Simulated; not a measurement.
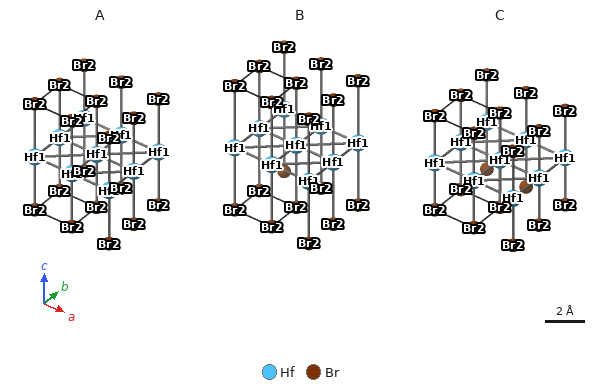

3 geometries from one relaxation of solid HfBr (a generated structure, set up in P6/mmm) (coarse preliminary run), in shuffled order. Style: ball-and-stick. Shown: the cell of the calculation, repeated 2 × 2 × 1 with one cell outlined, slightly off an axis.

Theory: DFT PBE, scalar-relativistic, plane waves, PAW. (plane-wave cutoff 420 eV; k-point mesh 6 × 6 × 4; occupations gaussian; smearing width 0.1 eV; no spin polarisation; cell and atoms relaxed; force threshold 0.04 eV/Å; at most 70 steps)

**Put them in the order of the run, from the start to the converged end.**

B, A, C. They are steps 0, 3, 8, at +1.757 eV per cell of the calculation, +0.716 eV per cell of the calculation relative to the last. The atoms keep their places relative to the cell (all moves are under 0.005 Å). The drawn cell changes as follows: a = b 3.190 → 3.372 Å (+5.7 %), c 6.775 → 5.138 Å (−24.2 %); the volume changes by −15.2 %. Among the contacts that change: Hf1–Br2 3.387 → 2.569 Å, Hf1–Hf1 3.190 → 3.372 Å. The space group stays P6/mmm (No. 191). The energy falls by 1.757 eV per cell of the calculation in 6 accepted moves (8 points after the start). All forces vanish by symmetry, so only the cell relaxes. The pressure goes from −6.31 to 0.19 GPa. The line search rejected the trial step at point 6 of the run, counted from 0. At 1 point the geometry stayed and the basis and grid were re-selected for the new cell (energy shift of 0.5 meV per cell of the calculation at most each time). Cost: 16 s on 1 thread of Arm Neoverse V2 (shared host), peak memory 0.33 GiB.
